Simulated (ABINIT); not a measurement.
**Positron calculation, with input and output: BaZr (part 1 of 2)**

System: BaZr (Fd-3m, 4 atoms in the cell).
Method: Kohn-Sham DFT of a periodic cell, revPBE, JTH PAW PBE v2.0, no spin polarisation (ABINIT 10.8.3).

The structure was made by swapping elements on the sites of another compound; it need not be a known phase. Some settings of this run were made unusual or wrong on purpose.

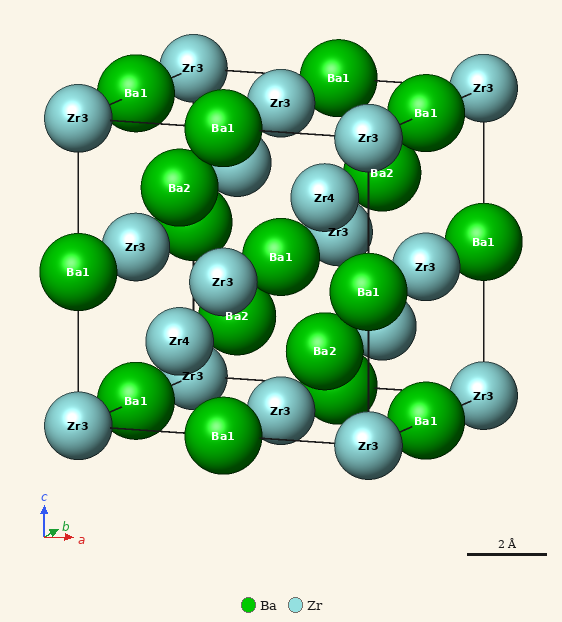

*The input geometry (spheres-only view of the cell 4 times as large as that of the calculation, set on its symmetry axes, seen slightly off an axis; atoms are numbered from 1 in the order of the input). An atom can appear more than once, as a periodic image.*

### Input file
```
# Datasets
ndtset 2

# Pseudopotentials
pp_dirpath "./"
pseudos "Ba.GGA_PBE-JTH.xml, Zr.GGA_PBE-JTH.xml"

# Structure
structure "poscar:POSCAR"
natom 4

# Plane-wave basis
ecut 16.0
pawecutdg 32.0

# Exchange and correlation
ixc 14

# SCF cycle
nstep 50

# Output
iomode 3
prteig 0
prtebands 0
prtwf 0

# Dataset 1: electrons
kptopt1 1
ngkpt1 4 4 4
nshiftk1 1
shiftk1 0.0 0.0 0.0
nband1 27
occopt1 4
tsmear1 0.136 eV
tolvrs1 1.0e-10
prtden1 1

# Dataset 2: positron in the electrons' density
positron2 1
ixcpositron2 3
getden2 1
kptopt2 0
nkpt2 1
kpt2 0.0 0.0 0.0
nband2 8
occopt2 1
posocc2 1.0
toldfe2 1.0e-7
nline2 10
nnsclo2 2
optforces2 0
optstress2 0
prtden2 0
```

### File POSCAR
```
BaZr
1.0
    0.0000000000      3.9805758300      3.9805758300
    3.9805758300      0.0000000000      3.9805758300
    3.9805758300      3.9805758300      0.0000000000
Ba Zr
2 2
Direct
    0.5000000000      0.5000000000      0.5000000000  Ba
    0.7500000000      0.7500000000      0.7500000000  Ba
    0.0000000000      0.0000000000      0.0000000000  Zr
    0.2500000000      0.2500000000      0.2500000000  Zr
```

Machine: 1 thread of Arm Neoverse V2, 24 GiB of memory available, shared host.

Run as:
```bash
abinit run.abi > log 2>&1
```

### The program's output
```
.Version 10.8.3 of ABINIT
 DATASET    1 : space group Fd -3 m (#227); Bravais cF (face-center cubic)
================================================================================
 Values of the parameters that define the memory need for DATASET  1.
     intxc =       0    ionmov =       0      iscf =      17    lmnmax =      18
     lnmax =       6     mgfft =      40  mpssoang =       3    mqgrid =    3001
     natom =       4  nloc_mem =       2    nspden =       1   nspinor =       1
    nsppol =       1      nsym =      48    n1xccc =       1    ntypat =       2
    occopt =       4   xclevel =       2
       mpw =        2611          nfft =       64000          nkpt =           8
 PAW method is used; the additional fine FFT grid is defined by:
   mgfftf=        60    nfftf =    216000
================================================================================
================================================================================

 DATASET    2 : space group Fd -3 m (#227); Bravais cF (face-center cubic)
================================================================================
 Values of the parameters that define the memory need for DATASET  2.
     intxc =       0    ionmov =       0      iscf =      17    lmnmax =      18
     lnmax =       6     mgfft =      40  mpssoang =       3    mqgrid =    3001
     natom =       4  nloc_mem =       2    nspden =       1   nspinor =       1
    nsppol =       1      nsym =      48    n1xccc =       1    ntypat =       2
    occopt =       1   xclevel =       2
       mpw =        1319          nfft =       64000          nkpt =           1
 PAW method is used; the additional fine FFT grid is defined by:
   mgfftf=        60    nfftf =    216000
================================================================================
================================================================================

--------------------------------------------------------------------------------
------------- Echo of variables that govern the present computation ------------
--------------------------------------------------------------------------------
 -outvars: echo values of preprocessed input variables --------
            acell      1.0000000000E+00  1.0000000000E+00  1.0000000000E+00 Bohr
              amu      1.37327000E+02  9.12240000E+01
             ecut      1.60000000E+01 Hartree
           getden1          0
           getden2          1
              ixc          14
      ixcpositron1          1
      ixcpositron2          3
           jdtset        1    2
           kptopt1          1
           kptopt2          0
         kptrlatt        4    0    0      0    4    0      0    0    4
          kptrlen1     4.25519785E+01
          kptrlen2     3.00000000E+01
            natom           4
            nband1         27
            nband2          8
           ndtset           2
            ngfft          40      40      40
          ngfftdg          60      60      60
             nkpt1          8
             nkpt2          1
            nline1          4
            nline2         10
           nnsclo1          0
           nnsclo2          2
            nstep          50
             nsym          48
           ntypat           2
           occopt1          4
           occopt2          1
        optforces1          2
        optforces2          0
        optstress1          1
        optstress2          0
        pawecutdg      3.20000000E+01 Hartree
         positron1          0
         positron2          1
           prtden1          1
           prtden2          0
        prtebands           0
           prteig           0
            prtwf           0
            rprim      0.0000000000E+00  7.5221981421E+00  7.5221981421E+00
                       7.5221981421E+00  0.0000000000E+00  7.5221981421E+00
                       7.5221981421E+00  7.5221981421E+00  0.0000000000E+00
           shiftk1     0.00000000E+00  0.00000000E+00  0.00000000E+00
           shiftk2     5.00000000E-01  5.00000000E-01  5.00000000E-01
          spgroup         227
           toldfe1     0.00000000E+00 Hartree
           toldfe2     1.00000000E-07 Hartree
           tolvrs1     1.00000000E-10
           tolvrs2     0.00000000E+00
           tsmear1     4.99790782E-03 Hartree
           tsmear2     1.00000000E-02 Hartree
            typat      1  1  2  2
           useylm           1
           xangst      3.9805758300E+00  3.9805758300E+00  3.9805758300E+00
                       5.9708637450E+00  5.9708637450E+00  5.9708637450E+00
                       0.0000000000E+00  0.0000000000E+00  0.0000000000E+00
                       1.9902879150E+00  1.9902879150E+00  1.9902879150E+00
            xcart      7.5221981421E+00  7.5221981421E+00  7.5221981421E+00
                       1.1283297213E+01  1.1283297213E+01  1.1283297213E+01
                       0.0000000000E+00  0.0000000000E+00  0.0000000000E+00
                       3.7610990711E+00  3.7610990711E+00  3.7610990711E+00
             xred      5.0000000000E-01  5.0000000000E-01  5.0000000000E-01
                       7.5000000000E-01  7.5000000000E-01  7.5000000000E-01
                       0.0000000000E+00  0.0000000000E+00  0.0000000000E+00
                       2.5000000000E-01  2.5000000000E-01  2.5000000000E-01
            znucl       56.00000   40.00000

================================================================================

 chkinp: Checking input parameters for consistency, jdtset=   1.

 chkinp: Checking input parameters for consistency, jdtset=   2.

================================================================================
== DATASET  1 ==================================================================

--- !DatasetInfo
iteration_state: {dtset: 1, }
dimensions: {natom: 4, nkpt: 8, mband: 27, nsppol: 1, nspinor: 1, nspden: 1, mpw: 2611, }
cutoff_energies: {ecut:  16.0, pawecutdg:  32.0, }
electrons: {nelect:   4.40000000E+01, charge:   0.00000000E+00, occopt:   4.00000000E+00, tsmear:   4.99790782E-03, }
meta: {optdriver: 0, ionmov: 0, optcell: 0, iscf: 17, paral_kgb: 0, }
...

 Exchange-correlation functional for the present dataset will be:
  GGA: revPBE functional - ixc=14
  Zhang and Yang, PRL 80, 890 (1998)

 Real(R)+Recip(G) space primitive vectors, cartesian coordinates (Bohr,Bohr^-1):
 R(1)=  0.0000000  7.5221981  7.5221981  G(1)= -0.0664699  0.0664699  0.0664699
 R(2)=  7.5221981  0.0000000  7.5221981  G(2)=  0.0664699 -0.0664699  0.0664699
 R(3)=  7.5221981  7.5221981  0.0000000  G(3)=  0.0664699  0.0664699 -0.0664699
 Unit cell volume ucvol=  8.5126407E+02 bohr^3
 Angles (23,13,12)=  6.00000000E+01  6.00000000E+01  6.00000000E+01 degrees

 Coarse grid specifications (used for wave-functions):

 getcut: wavevector=  0.0000  0.0000  0.0000  ngfft=  40  40  40
         ecut(hartree)=     16.000   => boxcut(ratio)=   2.08821

 Fine grid specifications (used for densities):

 getcut: wavevector=  0.0000  0.0000  0.0000  ngfft=  60  60  60
         ecut(hartree)=     32.000   => boxcut(ratio)=   2.21489

 getcut : COMMENT -
  Note that boxcut > 2.2 ; recall that boxcut=Gcut(box)/Gcut(sphere) = 2
  is sufficient for exact treatment of convolution.
  Such a large boxcut is a waste : you could raise ecut
  e.g. ecut=   39.245758 Hartrees makes boxcut=2

--- Pseudopotential description ------------------------------------------------
- pspini: atom type   1  psp file is ./Ba.GGA_PBE-JTH.xml
 Pseudopotential format is: paw10
 basis_size (lnmax)=  6 (lmn_size= 18), orbitals=   0   0   1   1   2   2
 Spheres core radius: rc_sph= 2.31518568
 Shapefunction is SIN type: shapef(r)=[sin(pi*r/rshp)/(pi*r/rshp)]**2
 Radius for shape functions =  1.90897922
 Compensation charge density is not taken into account in XC energy/potential

- pspini: atom type   2  psp file is ./Zr.GGA_PBE-JTH.xml
 Pseudopotential format is: paw10
 basis_size (lnmax)=  6 (lmn_size= 18), orbitals=   0   0   1   1   2   2
 Spheres core radius: rc_sph= 2.22030268
 Shapefunction is BESSEL type: shapef(r,l)=aa(1,l)*jl(q(1,l)*r)+aa(2,l)*jl(q(2,l)*r)
 Radius for shape functions =  2.22030268
 Compensation charge density is not taken into account in XC energy/potential

   6.80115027E+03                                ecore*ucvol(ha*bohr**3)
--------------------------------------------------------------------------------

================================================================================

--- !BeginCycle
iteration_state: {dtset: 1, }
solver: {iscf: 17, nstep: 50, nline: 4, wfoptalg: 10, }
tolerances: {tolvrs: 1.00E-10, }
...

     iter   Etot(hartree)      deltaE(h)  residm     nres2
 ETOT  1  -146.14634684177    -1.461E+02 2.107E-01 1.848E+01
 ETOT  2  -146.33482958235    -1.885E-01 1.404E-02 5.421E+00
 ETOT  3  -146.31839757265     1.643E-02 5.175E-03 7.312E-01
 ETOT  4  -146.31776327333     6.343E-04 8.192E-04 1.542E-02
 ETOT  5  -146.31778845891    -2.519E-05 5.007E-04 1.846E-03
 ETOT  6  -146.31779231407    -3.855E-06 3.887E-04 5.949E-05
 ETOT  7  -146.31779259621    -2.821E-07 2.644E-04 8.199E-06
 ETOT  8  -146.31779266152    -6.531E-08 3.704E-04 1.702E-06
 ETOT  9  -146.31779266280    -1.283E-09 1.993E-04 2.047E-07
 ETOT 10  -146.31779266408    -1.274E-09 2.290E-04 1.587E-08
 ETOT 11  -146.31779266454    -4.662E-10 1.070E-04 4.575E-10
 ETOT 12  -146.31779266467    -1.234E-10 1.140E-04 3.851E-11

 At SCF step   12       nres2   =  3.85E-11 < tolvrs=  1.00E-10 =>converged.

 Cartesian components of stress tensor (hartree/bohr^3)
  sigma(1 1)= -1.20625525E-04  sigma(3 2)=  0.00000000E+00
  sigma(2 2)= -1.20625525E-04  sigma(3 1)=  0.00000000E+00
  sigma(3 3)= -1.20625525E-04  sigma(2 1)=  0.00000000E+00

--- !ResultsGS
iteration_state: {dtset: 1, }
comment   : Summary of ground state results
lattice_vectors:
- [  0.0000000,   7.5221981,   7.5221981, ]
- [  7.5221981,   0.0000000,   7.5221981, ]
- [  7.5221981,   7.5221981,   0.0000000, ]
lattice_lengths: [  10.63799,   10.63799,   10.63799, ]
lattice_angles: [ 60.000,  60.000,  60.000, ] # degrees, (23, 13, 12)
lattice_volume:   8.5126407E+02
convergence: {deltae: -1.234E-10, res2:  3.851E-11, residm:  1.140E-04, diffor: null, }
etotal    :  -1.46317793E+02
entropy   :   0.00000000E+00
fermie    :   2.37694860E-01
cartesian_stress_tensor: # hartree/bohr^3
- [ -1.20625525E-04,   0.00000000E+00,   0.00000000E+00, ]
- [  0.00000000E+00,  -1.20625525E-04,   0.00000000E+00, ]
- [  0.00000000E+00,   0.00000000E+00,  -1.20625525E-04, ]
pressure_GPa:   3.5489E+00
xred      :
- [  5.0000E-01,   5.0000E-01,   5.0000E-01, Ba]
- [  7.5000E-01,   7.5000E-01,   7.5000E-01, Ba]
- [  0.0000E+00,   0.0000E+00,   0.0000E+00, Zr]
- [  2.5000E-01,   2.5000E-01,   2.5000E-01, Zr]
cartesian_forces: # hartree/bohr
- [  2.79656164E-31,   8.38968493E-31,  -8.38968493E-31, ]
- [  2.79656164E-31,   8.38968493E-31,  -8.38968493E-31, ]
- [ -7.55071644E-30,  -1.39828082E-30,   6.99140411E-30, ]
- [  6.99140411E-30,  -2.79656164E-31,  -5.31346712E-30, ]
force_length_stats: {min:   1.21899296E-30, max:   1.03850007E-29, mean:   5.40220505E-30, }
...

 Integrated electronic density in atomic spheres:
 ------------------------------------------------
 Atom  Sphere_radius  Integrated_density
    1        2.31519          6.54069219
    2        2.31519          6.54069219
    3        2.22030          8.99489091
    4        2.22030          8.99489091

================================================================================

 ----iterations are completed or convergence reached----

 Mean square residual over all n,k,spin=   87.545E-08; max=  11.399E-05
 reduced coordinates (array xred) for    4 atoms
       0.500000000000      0.500000000000      0.500000000000
       0.750000000000      0.750000000000      0.750000000000
       0.000000000000      0.000000000000      0.000000000000
       0.250000000000      0.250000000000      0.250000000000
 rms dE/dt=  3.0725E-29; max dE/dt=  7.5731E-29; dE/dt below (all hartree)
    1       0.000000000000      0.000000000000      0.000000000000
    2       0.000000000000      0.000000000000      0.000000000000
    3      -0.000000000000      0.000000000000      0.000000000000
    4       0.000000000000     -0.000000000000     -0.000000000000

 cartesian coordinates (angstrom) at end:
    1      3.98057583000000     3.98057583000000     3.98057583000000
    2      5.97086374500000     5.97086374500000     5.97086374500000
    3      0.00000000000000     0.00000000000000     0.00000000000000
    4      1.99028791500000     1.99028791500000     1.99028791500000

 cartesian forces (hartree/bohr) at end:
    1      0.00000000000000     0.00000000000000    -0.00000000000000
    2      0.00000000000000     0.00000000000000    -0.00000000000000
    3     -0.00000000000000    -0.00000000000000     0.00000000000000
    4      0.00000000000000    -0.00000000000000    -0.00000000000000
 frms,max,avg= 3.9582298E-30 7.5507164E-30   0.000E+00  0.000E+00  0.000E+00 h/b
```

Time and hardware: the ABINIT run behind this (4 atoms in its input) took 21 s on one thread of Arm Neoverse V2. The machine was shared, so the time is rough.
